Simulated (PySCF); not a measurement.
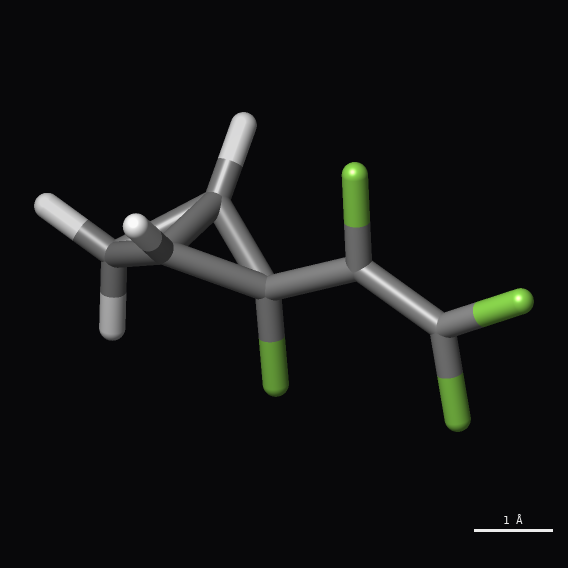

Stick drawing of a structure. Every bond is drawn as one stick, whatever its order. Colours: fluorine green, carbon grey, hydrogen white.

The geometry was computed by an optimisation with GFN2-xTB. No frequency run is at hand to confirm it as a minimum.

Identify the structure.

It has 14 atoms: 6 carbon, 4 hydrogen and 4 fluorine (C6H4F4). SMILES: `FC(F)=C(F)[C@@]1(F)[C@@H]2C[C@@H]21`. Independent rings (smallest set): 2 of 3 members. Among its groups: alkene, C–F bond. The point group is Cs. Coordination, clear cases only: 2 C trigonal planar.

More results for the same structure follow; atom numbers are the same in all pictures, views and colours differ.

**Geometry**

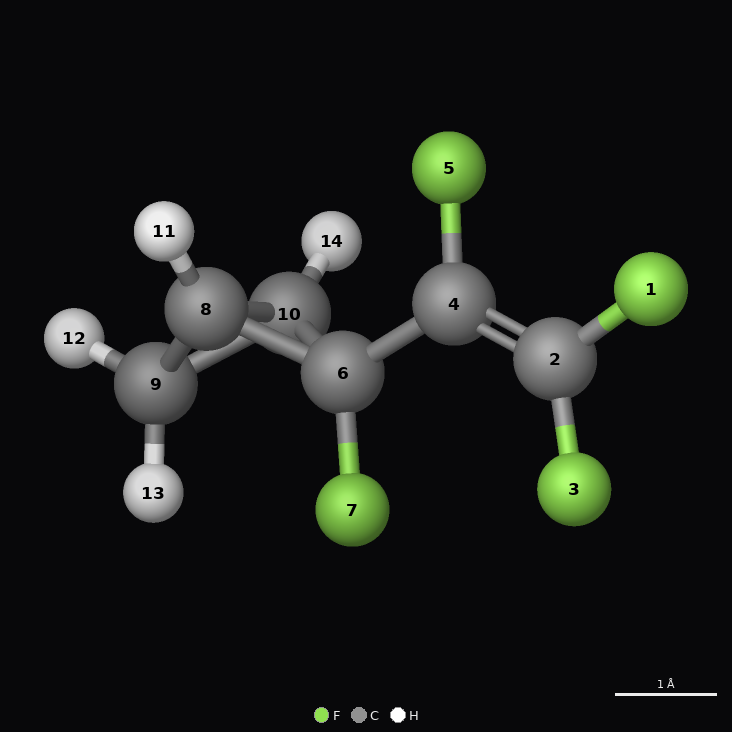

Atoms carry their numbers in the input. No frequency run is at hand to confirm it as a minimum.

Give these bond angles: F1–C2–F3, C2–C4–C6, F3–C2–C4, C4–C6–F7, C4–C6–C8, C6–C8–C9, C6–C8–H11, C8–C9–C10, C8–C9–H12, C8–C9–H13, C9–C8–H11, C10–C8–H11.

| angle | degrees |
| --- | --- |
| F1–C2–F3 | 110.7 |
| C2–C4–C6 | 128.1 |
| F3–C2–C4 | 125.3 |
| C4–C6–F7 | 111.4 |
| C4–C6–C8 | 119.3 |
| C6–C8–C9 | 96.1 |
| C6–C8–H11 | 130.7 |
| C8–C9–C10 | 59.7 |
| C8–C9–H12 | 117.0 |
| C8–C9–H13 | 119.2 |
| C9–C8–H11 | 133.1 |
| C10–C8–H11 | 135.7 |

**Polarisability**

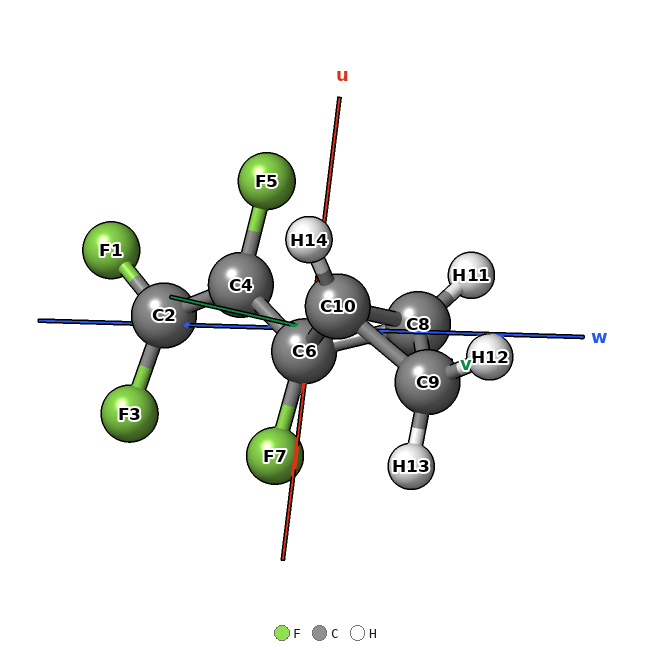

The lines u, v and w are the principal axes of the static dipole polarisability. No frequency run is at hand to confirm it as a minimum. Level of theory: PBE0/def2-SVPD (PySCF 2.14.0).

> Along which axis is the molecule most polarisable, and along which least?

Most along w (close to the long direction F1···C9), least along v (nearly parallel to the C8–C10 bond).

> Give the three principal values.

u 62.0, v 53.9, w 94.1 bohr³; mean 70.0, anisotropy 36.8 bohr³.

**Bond orders**

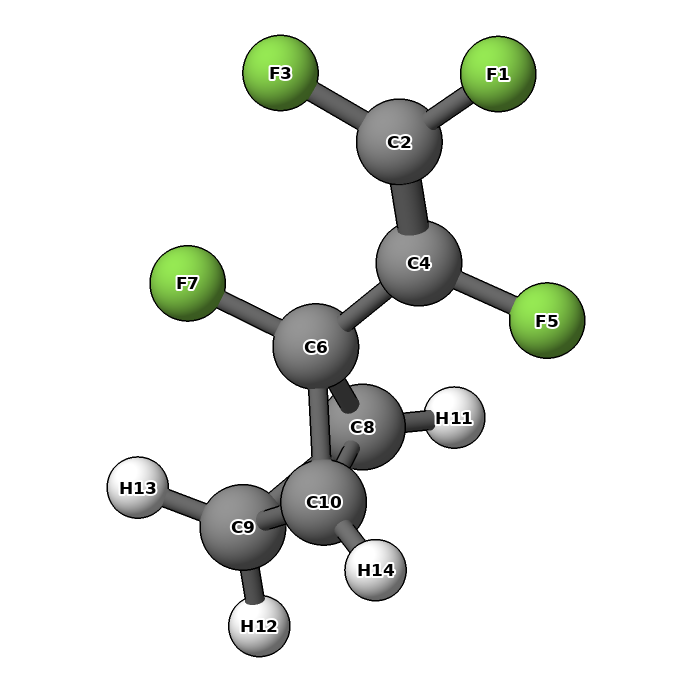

The thickness of each stick grows with its Mayer bond order. No frequency run is at hand to confirm it as a minimum. Method: PBE0/pcSseg-1 (PySCF 2.14.0).

> Which bond has the highest Mayer bond order?

C2–C4, 1.73, at a length of 1.331 Å.

> Which bond has the lowest Mayer bond order?

C8–C10, 0.75, at 1.492 Å.

List the Mayer bond orders of F1–C2, C2–F3, C2–C4, C4–F5, C4–C6, C6–F7, C6–C8, C8–C10, C8–C9, C9–H12, C9–H13, C8–H11 (one bond of each equivalent set).

| bond | Mayer order | length (Å) |
| --- | --- | --- |
| F1–C2 | 1.00 | 1.325 |
| C2–F3 | 1.05 | 1.318 |
| C2–C4 | 1.73 | 1.331 |
| C4–F5 | 0.95 | 1.349 |
| C4–C6 | 0.93 | 1.482 |
| C6–F7 | 0.91 | 1.370 |
| C6–C8 | 0.95 | 1.496 |
| C8–C10 | 0.75 | 1.492 |
| C8–C9 | 0.98 | 1.498 |
| C9–H12 | 0.95 | 1.081 |
| C9–H13 | 0.93 | 1.081 |
| C8–H11 | 0.99 | 1.068 |

**NMR shielding**

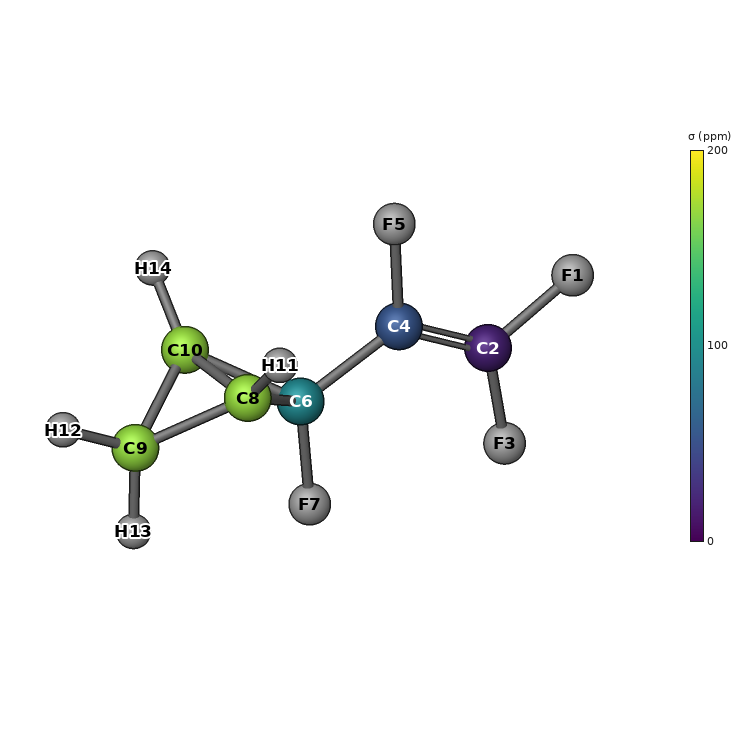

Atoms are coloured by their isotropic NMR shieldings (C only, the others grey). No frequency run is at hand to confirm it as a minimum. Properties computed with GIAO PBE0/pcSseg-1 NMR shielding, non-relativistic, gas phase (PySCF 2.14.0).

List the isotropic NMR shieldings of the C atoms.

| atom | σ (ppm) |
| --- | --- |
| C2 | 19.4 |
| C4 | 53.2 |
| C6 | 92.2 |
| C8 | 168.1 |
| C9 | 167.6 |
| C10 | 168.1 |

**Charges**

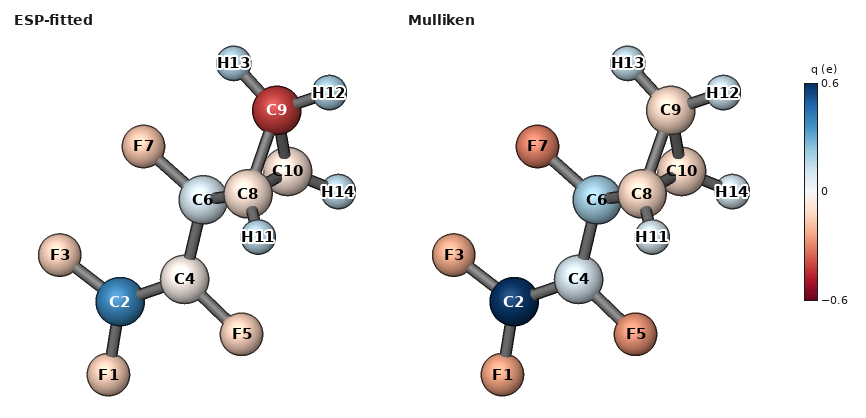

Atomic charges of one calculation by 2 schemes, on one colour scale. No frequency run is at hand to confirm it as a minimum. Method: PBE0/pcSseg-1 (PySCF 2.14.0).

> On which atom do the schemes disagree most?

On C9 (from −0.41 to −0.12 e).

List the charges (e), one line for each set of equivalent atoms.

```tsv
atom	ESP-fitted	Mulliken
F1	−0.14	−0.24
C2	0.39	0.59
F3	−0.14	−0.22
C4	−0.04	0.10
F5	−0.13	−0.27
C6	0.10	0.21
F7	−0.16	−0.30
C8, C10	−0.09	−0.12
C9	−0.41	−0.12
H11, H14	0.16	0.10
H12	0.19	0.13
H13	0.18	0.15
```

Mulliken values depend strongly on the basis set and can even reverse the polarity of a bond.

Wall-clock times with 14 atoms in the input: PBE0/pcSseg-1 NMR shielding, 26 s; TDDFT PBE0/def2-SVPD, 50 s. They ran on one thread of Arm Neoverse V1. The times give a sense of scale, and aren't a controlled comparison. The hosts were shared with other jobs.
